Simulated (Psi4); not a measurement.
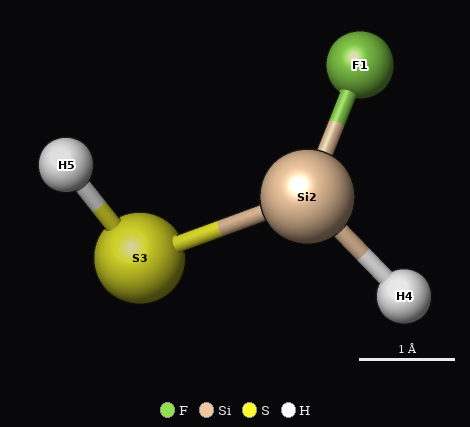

Fig. 1: The structure (ball-and-stick view, seen on its broad side; atoms are numbered from 1 in the order of the input).

**Field calculation of SiH$_{2}$SF**

System: SiH$_{2}$SF, multiplicity 2, SMILES F[SiH]S.
Method: MP2/cc-pCVDZ, UHF, in an applied electric field (Psi4 1.11).

The geometry comes from this level: PBE0-D4/def2-TZVP (4 decimals).

## Input file (job.py)
```python
import psi4
from rdkit import Chem

psi4.set_memory('1600 MB')
psi4.set_num_threads(1)
psi4.set_output_file('run.log', False)

rd = Chem.SDMolSupplier('fh2ssi.sdf', removeHs=False, sanitize=False)[0]
xyz = rd.GetConformer().GetPositions()
atoms = '\n'.join(f'{a.GetSymbol()} {x:.4f} {y:.4f} {z:.4f}' for a, (x, y, z) in zip(rd.GetAtoms(), xyz))
molecule = psi4.geometry('0 2\n' + atoms + '\nsymmetry c1\nno_reorient\nno_com')

options = {'basis': 'cc-pCVDZ', 'reference': 'uhf', 'scf_type': 'pk', 'freeze_core': True, 'mp2_type': 'df', 'perturb_h': True, 'perturb_with': 'dipole', 'perturb_dipole': [0.002, 0.0, 0.0], 'df_scf_guess': False}
psi4.set_options(options)

result = psi4.energy("mp2")
print(f'total energy {result:.8f} hartree = {result * 27.211386:.5f} eV')
```

## File fh2ssi.sdf
```

     RDKit          3D

  5  4  0  0  0  0  0  0  0  0999 V2000
   -1.2423   -0.5272    1.1342 F   0  0  0  0  0  0  0  0  0  0  0  0
   -0.6294   -0.1680   -0.3033 Si  0  0  0  0  0  3  0  0  0  0  0  0
    1.4007    0.4385   -0.1918 S   0  0  0  0  0  0  0  0  0  0  0  0
   -0.6218   -1.4165   -1.1155 H   0  0  0  0  0  0  0  0  0  0  0  0
    1.1427    1.5995    0.4350 H   0  0  0  0  0  0  0  0  0  0  0  0
  2  1  1  0
  3  2  1  0
  4  2  1  0
  5  3  1  0
M  RAD  1   2   2
M  END
$$$$
```

Run as:
```bash
python job.py
```

## Log
```
h
    h
    h

    -----------------------------------------------------------------------

    Memory:     1.5 GiB
    Threads:    1
                ecpint, einsums, f̶o̶r̶t̶e̶, gauxc, gcp, g̶d̶m̶a̶, geometric, g̶p̶u̶_̶d̶f̶c̶c̶,
                i̶n̶t̶e̶g̶r̶a̶t̶o̶r̶x̶x̶, i̶p̶i̶, libefp, m̶d̶i̶, m̶p̶2̶d̶, m̶r̶c̶c̶, ooo,
                o̶p̶e̶n̶f̶e̶r̶m̶i̶o̶n̶p̶s̶i̶4̶, pcmsolver, p̶s̶i̶4̶f̶o̶c̶k̶c̶i̶, p̶s̶i̶x̶a̶s̶,
                p̶y̶e̶i̶n̶s̶u̶m̶s̶, r̶e̶s̶p̶, s̶i̶m̶i̶n̶t̶, s̶n̶s̶m̶p̶2̶,
                v̶2̶r̶d̶m̶_̶c̶a̶s̶s̶c̶f̶

   => Loading Basis Set <=

    Name: CC-PCVDZ
    Role: ORBITAL
    Keyword: BASIS

         ---------------------------------------------------------
                                   SCF
                              UHF Reference
                        1 Threads,   1525 MiB Core
         ---------------------------------------------------------

  ==> Geometry <==

    Molecular point group: c1
    Full point group: C1

    Geometry (in Angstrom), charge = 0, multiplicity = 2:

       Center              X                  Y                   Z               Mass
    ------------   -----------------  -----------------  -----------------  -----------------
         F           -1.242300000000    -0.527200000000     1.134200000000    18.998403162730
         SI          -0.629400000000    -0.168000000000    -0.303300000000    27.976926534650
         S            1.400700000000     0.438500000000    -0.191800000000    31.972071174400
         H           -0.621800000000    -1.416500000000    -1.115500000000     1.007825032230
         H            1.142700000000     1.599500000000     0.435000000000     1.007825032230

  Running in c1 symmetry.

  Rotational constants: A =      0.73382  B =      0.12854  C =      0.11355 [cm^-1]
  Rotational constants: A =  21999.38193  B =   3853.57248  C =   3404.12048 [MHz]
  Nuclear repulsion =  142.495515532440919

  Charge       = 0
  Multiplicity = 2
  Electrons    = 41
  Nalpha       = 21
  Nbeta        = 20

  ==> Algorithm <==

  SCF Algorithm Type is PK.
  DIIS enabled.
  MOM disabled.
  Fractional occupation disabled.
  Guess Type is SAD.
  Energy threshold   = 1.00e-08
  Density threshold  = 1.00e-08
  Integral threshold = 1.00e-12

  ==> Primary Basis <==

  Basis Set: CC-PCVDZ
    Blend: CC-PCVDZ
    Number of shells: 36
    Number of basis functions: 82
    Number of Cartesian functions: 87
    Spherical Harmonics?: true
    Max angular momentum: 2

  ==> Integral Setup <==

  Using in-core PK algorithm.
   Calculation information:
      Number of atoms:                   5
      Number of AO shells:              36
      Number of primitives:            140
      Number of atomic orbitals:        87
      Number of basis functions:        82

      Integral cutoff                 1.00e-12
      Number of threads:                 1

  Performing in-core PK
  Using 11583812 doubles for integral storage.
  We computed 198284 shell quartets total.
  Whereas there are 222111 unique shell quartets.

  ==> DiskJK: Disk-Based J/K Matrices <==

    J tasked:                  Yes
    K tasked:                  Yes
    wK tasked:                  No
    Memory [MiB]:             1144
    Schwarz Cutoff:          1E-12

  Perturbing V by 0.002000 mu(x).
  Minimum eigenvalue in the overlap matrix is 1.5339758864E-02.
  Reciprocal condition number of the overlap matrix is 4.2938175149E-03.
    Using symmetric orthogonalization.

  ==> Pre-Iterations <==

  SCF Guess: Superposition of Atomic Densities via on-the-fly atomic UHF (no occupation information).

   -------------------------
    Irrep   Nso     Nmo
   -------------------------
     A         82      82
   -------------------------
    Total      82      82
   -------------------------

  ==> Iterations <==

                        Total Energy        Delta E     RMS |[F,P]|

   @UHF iter SAD:  -786.46972776673681   -7.86470e+02   0.00000e+00
   @UHF iter   1:  -787.04921909514110   -5.79491e-01   4.71616e-03 ADIIS/DIIS
   @UHF iter   2:  -787.09896969043416   -4.97506e-02   2.55578e-03 ADIIS/DIIS
   @UHF iter   3:  -787.11263181468473   -1.36621e-02   4.68188e-04 ADIIS/DIIS
   @UHF iter   4:  -787.11399342142533   -1.36161e-03   1.67805e-04 ADIIS/DIIS
   @UHF iter   5:  -787.11427153455020   -2.78113e-04   4.69486e-05 DIIS
   @UHF iter   6:  -787.11429831645523   -2.67819e-05   1.67071e-05 DIIS
   @UHF iter   7:  -787.11430237168429   -4.05523e-06   6.46810e-06 DIIS
   @UHF iter   8:  -787.11430306426917   -6.92585e-07   2.57409e-06 DIIS
   @UHF iter   9:  -787.11430318827217   -1.24003e-07   8.65961e-07 DIIS
   @UHF iter  10:  -787.11430320234251   -1.40703e-08   3.50987e-07 DIIS
   @UHF iter  11:  -787.11430320464922   -2.30671e-09   1.31712e-07 DIIS
   @UHF iter  12:  -787.11430320497436   -3.25144e-10   4.51435e-08 DIIS
   @UHF iter  13:  -787.11430320501177   -3.74030e-11   1.69186e-08 DIIS
   @UHF iter  14:  -787.11430320501722   -5.45697e-12   8.22893e-09 DIIS
  Energy and wave function converged.

  ==> Post-Iterations <==

   @Spin Contamination Metric:   4.652804608E-03
   @S^2 Expected:                7.500000000E-01
   @S^2 Observed:                7.546528046E-01
   @S   Expected:                5.000000000E-01
   @S   Observed:                5.000000000E-01

    Orbital Energies [Eh]
    ---------------------

    Alpha Occupied:

       1A    -91.970986     2A    -68.865370     3A    -26.292626
       4A     -8.974816     5A     -6.657355     6A     -6.655782
       7A     -6.653657     8A     -6.207848     9A     -4.318415
      10A     -4.311616    11A     -4.309992    12A     -1.595720
      13A     -0.995816    14A     -0.767581    15A     -0.676184
      16A     -0.665392    17A     -0.630474    18A     -0.546033
      19A     -0.485197    20A     -0.414329    21A     -0.347957

    Alpha Virtual:

      22A      0.137504    23A      0.144447    24A      0.167678
      25A      0.210331    26A      0.380744    27A      0.390377
      28A      0.412201    29A      0.445392    30A      0.476547
      31A      0.520330    32A      0.535194    33A      0.577148
      34A      0.603777    35A      0.689791    36A      0.707689
      37A      0.767811    38A      0.783921    39A      0.823262
      40A      0.907677    41A      0.946747    42A      0.989237
      43A      1.050020    44A      1.239014    45A      1.299826
      46A      1.541518    47A      1.577642    48A      1.595669
      49A      1.675518    50A      1.691177    51A      1.707610
      52A      1.775780    53A      2.180257    54A      2.324847
      55A      2.455214    56A      3.980376    57A      3.985171
      58A      4.034688    59A      4.046542    60A      4.236979
      61A      6.914964    62A      7.091401    63A      7.238884
      64A     10.336319    65A     10.340116    66A     10.341045
      67A     10.346595    68A     10.356901    69A     10.496358
      70A     10.582369    71A     10.732597    72A     11.393633
      73A     13.948195    74A     13.950241    75A     13.954007
      76A     13.966915    77A     13.996773    78A     16.921576
      79A     43.228033    80A     48.863462    81A     48.879095
      82A     48.922388

    Beta Occupied:

       1A    -91.969877     2A    -68.858651     3A    -26.288859
       4A     -8.973721     5A     -6.655515     6A     -6.653805
       7A     -6.651624     8A     -6.198020     9A     -4.307754
      10A     -4.306032    11A     -4.296896    12A     -1.585021
      13A     -0.985889    14A     -0.744628    15A     -0.663088
      16A     -0.650474    17A     -0.610823    18A     -0.527369
      19A     -0.463337    20A     -0.402099

    Beta Virtual:

      21A      0.041202    22A      0.144589    23A      0.169602
      24A      0.195991    25A      0.228733    26A      0.395660
      27A      0.399120    28A      0.461276    29A      0.472826
      30A      0.490555    31A      0.549264    32A      0.558075
      33A      0.608339    34A      0.633676    35A      0.711515
      36A      0.713902    37A      0.782589    38A      0.787371
      39A      0.830348    40A      0.919445    41A      0.955633
      42A      1.004523    43A      1.064637    44A      1.242659
      45A      1.307493    46A      1.549090    47A      1.585825
      48A      1.601278    49A      1.677048    50A      1.694634
      51A      1.718039    52A      1.782758    53A      2.189067
      54A      2.326487    55A      2.460252    56A      3.985431
      57A      3.990147    58A      4.043127    59A      4.050648
      60A      4.243246    61A      6.939148    62A      7.095208
      63A      7.242743    64A     10.341939    65A     10.344217
      66A     10.345283    67A     10.348632    68A     10.359578
      69A     10.498258    70A     10.586497    71A     10.733047
      72A     11.406468    73A     13.948568    74A     13.951218
      75A     13.954716    76A     13.967602    77A     13.997483
      78A     16.923177    79A     43.230847    80A     48.867577
      81A     48.880289    82A     48.924710

    Final Occupation by Irrep:
              A
    DOCC [    20 ]
    SOCC [     1 ]
    NA   [    21 ]
    NB   [    20 ]

  @UHF Final Energy:  -787.11430320501722

   => Energetics <=

    Nuclear Repulsion Energy =            142.4955155324409191
    One-Electron Energy =               -1375.0830055550914039
    Two-Electron Energy =                 445.4731868176332341
    Total Energy =                       -787.1143032050172224

  UHF NO Occupations:
  HONO-2 :   19  A 1.9996929
  HONO-1 :   20  A 1.9982505
  HONO-0 :   21  A 1.0000000
  LUNO+0 :   22  A 0.0017495
  LUNO+1 :   23  A 0.0003071
  LUNO+2 :   24  A 0.0001284
  LUNO+3 :   25  A 0.0000767

Computation Completed

Properties will be evaluated at   0.000000,   0.000000,   0.000000 [a0]

Properties computed using the SCF density matrix

 Multipole Moments:

 ------------------------------------------------------------------------------------
     Multipole            Electronic (a.u.)      Nuclear  (a.u.)        Total (a.u.)
 ------------------------------------------------------------------------------------

 L = 1.  Multiply by 2.5417464519 to convert [e a0] to [Debye]
 Dipole X            :         -5.7614008            5.5554169           -0.2059839
 Dipole Y            :          0.2274262            0.1931300            0.4205563
 Dipole Z            :         -4.5668239            4.1806411           -0.3861828
 Magnitude           :                                                    0.6069877

 ------------------------------------------------------------------------------------

	total time  =          6 seconds =       0.10 minutes

  //>>>>>>>>>>>>>>>>>>>>>>>>>>>>>>>>>>>//
  //               DFMP2               //
  //<<<<<<<<<<<<<<<<<<<<<<<<<<<<<<<<<<<//

   => Loading Basis Set <=

    Name: (CC-PCVDZ AUX)
    Role: RIFIT
    Keyword: DF_BASIS_MP2

	 --------------------------------------------------------
	                          DF-MP2
	      2nd-Order Density-Fitted Moller-Plesset Theory
	              UMP2 Wavefunction,   1 Threads

	 --------------------------------------------------------

	 --------------------------------------------------------
	                 NBF =    82, NAUX =   587
	 --------------------------------------------------------
	   CLASS    FOCC     OCC    AOCC    AVIR     VIR    FVIR
	   ALPHA      11      21      10      61      61       0
	    BETA      11      20       9      62      62       0
	 --------------------------------------------------------

	-----------------------------------------------------------
	 ==================> DF-MP2 Energies <====================
	-----------------------------------------------------------
	 Reference Energy          =    -787.1143032050172224 [Eh]
	 Singles Energy            =      -0.0000000000000000 [Eh]
	 Same-Spin Energy          =      -0.1033006836119107 [Eh]
	 Opposite-Spin Energy      =      -0.3019073555062885 [Eh]
	 Correlation Energy        =      -0.4052080391181992 [Eh]
	 Total Energy              =    -787.5195112441354013 [Eh]
	-----------------------------------------------------------
	 ================> DF-SCS-MP2 Energies <==================
	-----------------------------------------------------------
	 SCS Same-Spin Scale       =       0.3333333333333333 [-]
	 SCS Opposite-Spin Scale   =       1.2000000000000000 [-]
	 SCS Same-Spin Energy      =      -0.0344335612039702 [Eh]
	 SCS Opposite-Spin Energy  =      -0.3622888266075462 [Eh]
	 SCS Correlation Energy    =      -0.3967223878115164 [Eh]
	 SCS Total Energy          =    -787.5110255928287870 [Eh]
	-----------------------------------------------------------

	total time  =          0 seconds =       0.00 minutes
```

## Key numbers

| quantity | value |
| --- | --- |
| outcome | converged |
| total energy | −787.519511 hartree |
| SCF energy | −787.114303 hartree |
| MP2 energy | −787.519511 hartree |
| correlation energy | −0.405208 hartree |
| basis functions | 82 |
| ⟨S²⟩ | 0.755 |
| hardware | 1 thread of AMD EPYC (Zen 3), 24 GiB of memory available, shared host |
| wall time | 7.2 s |
| peak memory | 0.4 GiB |

Settings chosen away from the usual ones: df_scf_guess set to false.
